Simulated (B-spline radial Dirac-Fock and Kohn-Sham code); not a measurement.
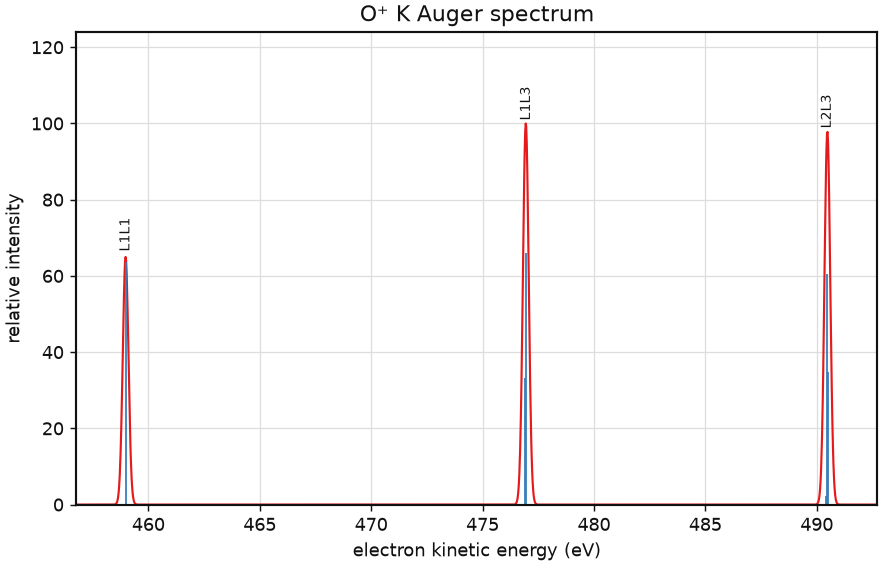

Auger groups that fill a K (1s) hole, broadened by 0.30 eV full width. Kinetic energies count from the vacuum level; very weak lines are left out. The figure is for O⁺ ([He] 2s2 2p3), inside a Watson sphere of charge −1 and radius 2 Å that stands in for a crystal. Computed with a radial B-spline solver: independent-particle Coulomb rates on relativistic LDA orbitals, configuration-average energies from Dirac–Fock.

### How wide is the K level from this decay?

The non-radiative width is 0.120 eV.

### Which group is strongest?

K-L1L3 at 477.0 eV, 25 % of the non-radiative width.
